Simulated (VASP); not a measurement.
# WSe2 on 6 metals, part 3 of 3

How strongly do Au, Ag, Al, Pd, Pt and Os bind WSe2, and where do they put its Fermi level?

VASP 6.6.1, plane waves and PAW; the level of theory is named at each step.

So far: Relax the free sheet, PBE; Levels of the free sheet, PBE; Relax the metal slab, PBE; Work function of the metal, PBE; Relax the contact, PBE; Levels of the contact, PBE.

## (8) Free sheet on the mesh of the contact, PBE

The binding energy needs the sheet at the mesh and smearing of the contact.

Level: PBE with D3(BJ), no spin polarisation; plane waves and PAW (W_sv, Se).

System, named by how it was started: 2H-WSe2 monolayer. The cell holds 9 atoms: 3 W and 6 Se. Its edges and angles: a = 5.689 Å, b = 5.689 Å, c = 22.000 Å, α = 90.0°, β = 90.0°, γ = 120.0°. It derives from WSe2 (2H-WSe2 monolayer). Vacuum lies along c.

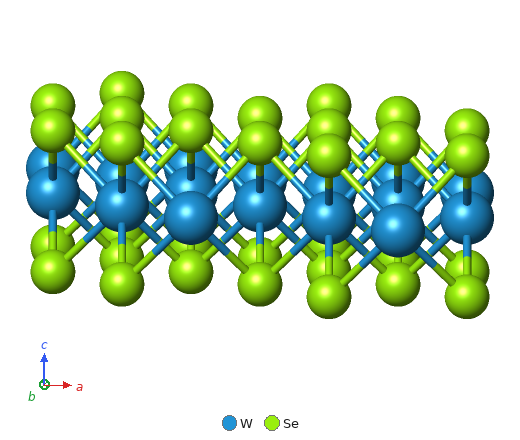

The cell at the end of this step (tungsten blue, selenium green). 2×2×1 cells are drawn. Some periodic images of atoms are drawn too.

Input file INCAR:

```
SYSTEM = WSe2
PREC = Normal
ENCUT = 330
EDIFF = 1E-05
NELM = 120
ISMEAR = 1
SIGMA = 0.1
LREAL = Auto
ALGO = Fast
GGA = PE
IVDW = 12
NBANDS = 48
LASPH = .TRUE.
LMAXMIX = 4
LORBIT = 11
LWAVE = .FALSE.
LCHARG = .FALSE.
KPAR = 4
IDIPOL = 3
LDIPOL = .TRUE.
DIPOL = 0.5 0.5 0.5
```

Input file POSCAR:

```
WSe2
1.0
    4.9265704352      2.8443567669      0.0000000000
   -4.9265704351      2.8443567669      0.0000000000
    0.0000000000      0.0000000000     22.0000000000
W Se
3 6
Direct
    0.3333333333      0.3333333334      0.5000000000
    0.6666666667      0.0000000000      0.5000000000
    0.0000000000      0.6666666667      0.5000000000
    0.3333333333      0.0000000000      0.4232705402
    0.6666666667      0.6666666666      0.4232705402
    0.0000000000      0.3333333333      0.4232705402
    0.3333333333      0.0000000000      0.5767294598
    0.6666666667      0.6666666666      0.5767294598
    0.0000000000      0.3333333333      0.5767294598
```

Input file KPOINTS:

```
Automatic mesh
0
Gamma
6 6 1
0 0 0
```

The projector-augmented-wave data sets are W_sv and Se (PBE family, release 64).

On the command line:

```bash
$ mpirun -np 4 vasp_std
```

What it wrote:

```text
[banner, memory and clock lines left out]
running    4 mpi-ranks, on    1 nodes
[...]
LDA part: xc-table for (Slater+PW92), standard interpolation
 POSCAR, INCAR and KPOINTS ok, starting setup
[...]
entering main loop
       N       E                     dE             d eps       ncg     rms          rms(c)
DAV:   1     0.550708955579E+03    0.55071E+03   -0.32739E+04   832   0.915E+02
DAV:   2    -0.129509935517E+02   -0.56366E+03   -0.55176E+03   920   0.259E+02
DAV:   3    -0.663125350617E+02   -0.53362E+02   -0.52934E+02   840   0.789E+01
DAV:   4    -0.677490766899E+02   -0.14365E+01   -0.14270E+01   848   0.133E+01
[...]
RMM:  18    -0.648236510361E+02   -0.45929E-04   -0.41885E-06   512   0.644E-03    0.282E-03
RMM:  19    -0.648236703193E+02   -0.19283E-04   -0.19946E-06   445   0.517E-03    0.149E-03
RMM:  20    -0.648236772552E+02   -0.69359E-05   -0.77425E-07   313   0.364E-03
   1 F= -.67861315E+02 E0= -.67861423E+02  d E =0.324964E-03
```

Elapsed: 70 s, on 4 MPI ranks of AMD EPYC 7R43, shared host; peak memory 1.1 GiB.

Parts of OUTCAR (step 8):

```text
 Edisp (eV)   -3.03764

  Total      -0.00491    -0.00491    -0.27639    -0.00000     0.00000     0.00000
  in kB      -0.01277    -0.01277    -0.71822    -0.00000     0.00000     0.00000
  external pressure =       -0.25 kB  Pullay stress =        0.00 kB

 POSITION                                       TOTAL-FORCE (eV/Angst)
 -----------------------------------------------------------------------------------
     -0.00000      1.89624     11.00000         0.000000     -0.000000      0.000000
      3.28438      1.89624     11.00000         0.000000      0.000000      0.000000
     -3.28438      1.89624     11.00000        -0.000000      0.000000      0.000000
      1.64219      0.94812      9.31195        -0.000000     -0.000000      0.005667
      0.00000      3.79248      9.31195         0.000000     -0.000000      0.005667
     -1.64219      0.94812      9.31195        -0.000000      0.000000      0.005667
      1.64219      0.94812     12.68805        -0.000000      0.000000     -0.005667
      0.00000      3.79248     12.68805        -0.000000     -0.000000     -0.005667
     -1.64219      0.94812     12.68805        -0.000000      0.000000     -0.005667
 -----------------------------------------------------------------------------------
    total drift:                                0.000000     -0.000037      0.000001

  FREE ENERGIE OF THE ION-ELECTRON SYSTEM (eV)
  ---------------------------------------------------
  free  energy   TOTEN  =       -67.8613145390 eV

  energy  without entropy=      -67.8616395030  energy(sigma->0) =      -67.86142286

[... 1 part as in an earlier step ...]

[... 2 further parts left out ...]
[key lines of the parts left out:]
E-fermi :  -1.7085
```

Numbers from this step:

| Property | Result |
| --- | --- |
| energy(sigma→0) of the program | -67.8614 eV |

## (9) The table

The other members went through these steps as far as the tables show, with one cutoff, energies on the coarser mesh and levels on the finer; 36 runs are not shown, of which 7 ended short or failed. The session took 63 core hours (wall time by ranks) on a shared machine.

The sheet's edges are those of the free sheet, carried over by the core potential of W. Gap of the free sheet: 1.65 eV. Metals are cut along their close-packed face. Distance: mean height of the sheet's lower layer over the top metal layer; binding: contact less relaxed slab and free sheet, by cell area. Atoms of the sheet's lower layer that start on top of a surface metal atom: Au 0 of 3, Ag 0 of 3, Al 0 of 3, Pd 0 of 3, Pt 0 of 3, Os 0 of 3.

```
metal  strain against the database cell (%)  distance (Å)  binding energy (meV/Å²)  work function of the metal (eV)  work function with the sheet (eV)  Fermi level above the sheet's valence top or Dirac point (eV)  sheet's conduction bottom or Dirac point above the Fermi level (eV)
   Au                                 -1.43          2.87                   -53.14                             5.23                               4.39                                                           0.67                                                                 0.98
   Ag                                 -1.70          2.77                   -55.97                             4.53                               3.98                                                              ?                                                                    ?
   Al                                 -0.68          2.82                   -42.40                             4.02                               3.82                                                           1.23                                                                 0.42
   Pd                                  3.41          2.36                  -100.39                             5.22                               4.45                                                           0.58                                                                 1.06
   Pt                                  2.67          2.49                   -86.22                             5.62                               4.41                                                           0.62                                                                 1.02
   Os                                  3.70          2.44                  -100.09                             5.24                               4.13                                                           0.91                                                                 0.74
```

## (10) Against the metal's work function

A least-squares straight line through the 5 rows shown, with W the work function of the strained metal in eV: Fermi level above the valence top or Dirac point = − 0.3942 W + 2.800 (eV), r.m.s. residual 0.11 eV.

For the withheld row, W = 4.535, the fit gives 1.012 eV.

## (11) The withheld row

The calculation gives 1.075 eV, so the prediction is 0.063 eV too low, within twice the residual of the fit.

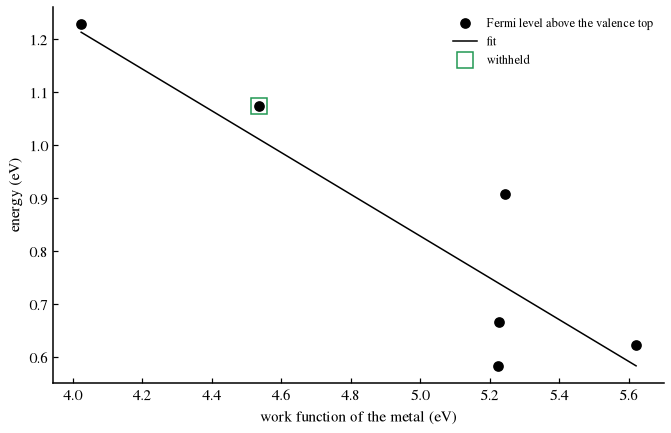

Level against work function.

## (12) Results

| Property | Result |
| --- | --- |
| fall of the level per eV of work function | 0.39 |
| error for Ag | -0.063 eV |
| strongest binding | Pd, -100 meV/Å² at 2.36 Å |
| weakest binding | Al, -42 meV/Å² at 2.82 Å |

What this shows: A slope of 1 is the Schottky-Mott limit and 0 full pinning; the fit gives 0.39. Begun but not finished: Ti and Re. A second line-up, by the vacuum level above the sheet, differs from the one by core potentials by up to 0.02 eV, and meshes were not tested, so closer ranks of barriers, and of binding within a few meV/Å², are ties. The lowest electron barrier is at Al (0.42 eV). Barriers rest on a semilocal gap, which is too small for a free sheet. Spin-orbit coupling, which splits and raises the valence top of this sheet, is left out. On Pd, Pt and Os the sheet sits closer than 2.55 Å; there its bands mix with the metal's, and levels carried over from the free sheet are a guide only. The distances that sort contacts in this text are picked. One registry and four metal layers were run for each, strained as the table shows; another registry can bind at another distance.

[Lines on the potential files, build, host, timing and source positions are cut from VASP's logs without a mark.]

[Logs are printed without paths, hosts, clocks, repeated set-up lines and the standing remarks that a program may print on its own settings, such as how far it seeks lower states.]

[Hosts, paths, dates, database ids (printed as entryN), source tags and the programs' standing remarks are cut or masked in the printed files.]

[In band tables of VASP the shares of atoms and orbitals are scaled to a sum of 1 inside the atoms' spheres.]
